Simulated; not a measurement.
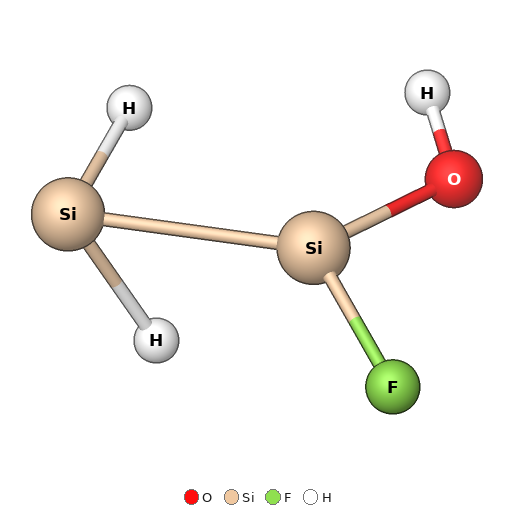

Simulated data, not a measurement (program: the program).

A ball-and-stick model of a molecule.

> What is the molecular formula?

FH₃OSi₂, 7 atoms: 1 fluorine, 3 hydrogen, 1 oxygen and 2 silicon.

> What is the point group of this geometry?

C1.

> How many bonds of each kind are drawn?

2 Si–H, 1 O–Si, 1 F–Si, 1 O–H, 1 Si–Si. Sticks follow a distance rule.

> How many sets of symmetry-equivalent atoms are there?

7: 1 O, 1 Si, 1 F, 1 Si, 1 H, 1 H, 1 H.

Timing: the run behind this (7 atoms in its input) took 16 s (wall time) on 2 threads of Arm Neoverse V2. The host was shared, and the program was a development build.
